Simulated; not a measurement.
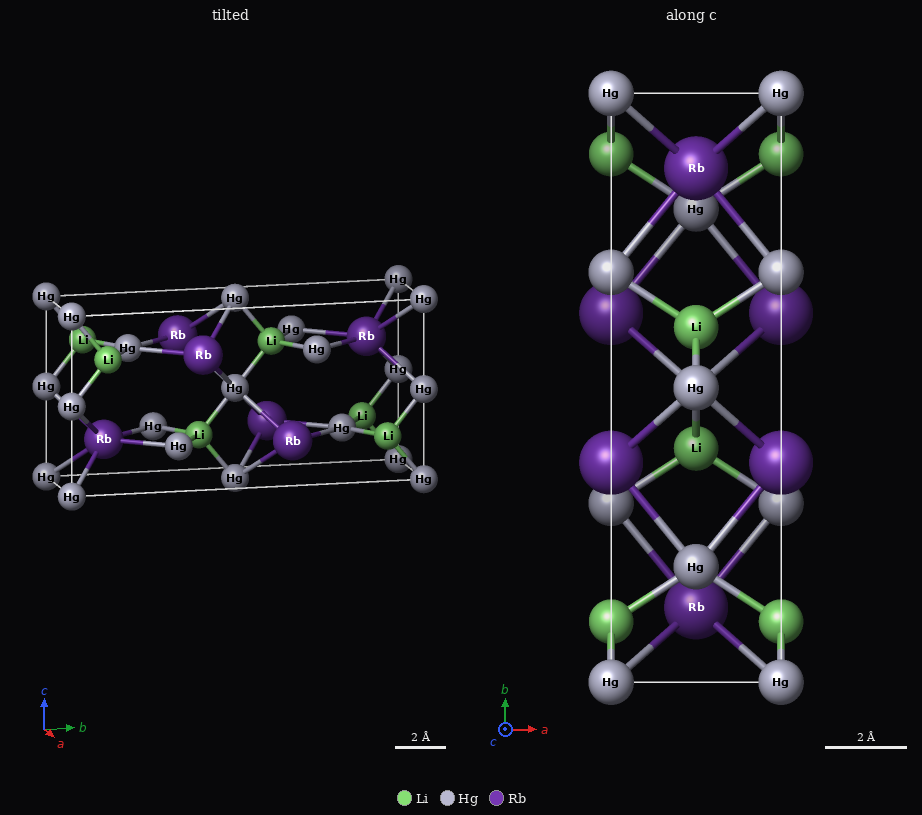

A ball-and-stick picture of a crystal structure, seen slightly off an axis and along the c axis. The wireframe shows the conventional unit cell. Cell: a = 4.20 Å, b = 14.55 Å, c = 7.36 Å, α = 90.00°, β = 90.00°, γ = 90.00°.

About the cell: it is a generated cell, made by putting these elements into a known structure type (the compound may or may not exist in this form), and it is unrelaxed. The program was used for an electronic-structure calculation on it.

Q: Give a description of the structure.

A: The formula is RbLiHg2. The lattice is base-centred orthorhombic and the space group Cmcm (No. 63). In the cell are 4 Rb, 4 Li, 8 Hg, which makes 4 formula units. Li is linked to four Hg in a tetrahedral arrangement at about 2.4 to 2.5 Å. Rb bonds to six Hg in a distorted trigonal prismatic arrangement at about 3.3 Å. Hg takes two kinds of site: 4a with four Rb and two Li in a distorted octahedral arrangement (about 3.3 Å to Rb, 2.4 Å to Li); 4c with two Li and two Rb (about 2.5 Å to Li, 3.3 Å to Rb). The bonds build a three-dimensional framework.

Results below were computed with an electronic-structure code, DFT, PAW plane waves, PBE, spin-orbit; the settings were 420 eV cutoff, k-points about 0.26 Å⁻¹ apart, Fermi-Dirac smearing of 0.1 eV, no moments seeded, so the run stays non-magnetic, spinor wavefunctions.

Q: Is the electronic structure metallic or gapped?

A: A metal: bands cross the Fermi level.

Q: How are the electrons shared out in a Bader analysis?

A: Rb +0.67 e; Li +0.81 e; Hg -0.74 e.

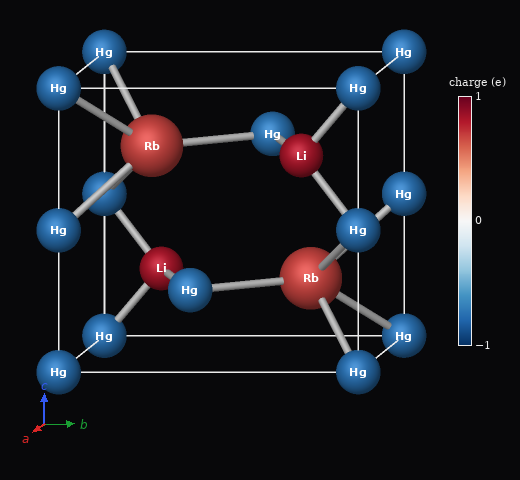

The atoms coloured by those charges. The run's cell of 8 atoms is drawn, so axes and origin can differ from the first picture.

Q: Does the calculation find this structure at rest?

A: No. The largest force is 0.78 eV/Å, on Li. The pressure is 5.9 GPa, so the cell would expand.

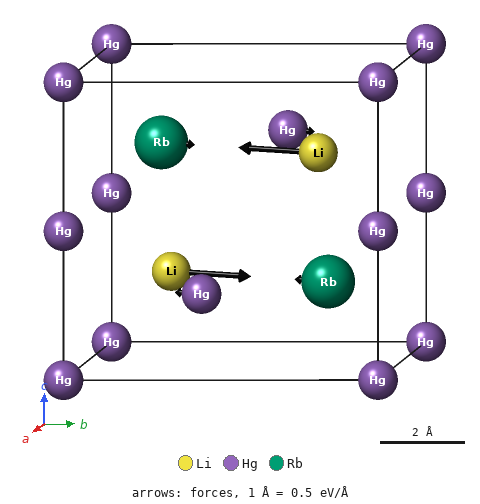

The forces as arrows. The run's cell of 8 atoms is drawn, so axes and origin can differ from the first picture.

The run behind this (8 atoms in its input) needed 3.1 min on 4 threads (processor not recorded). The program was a development build.
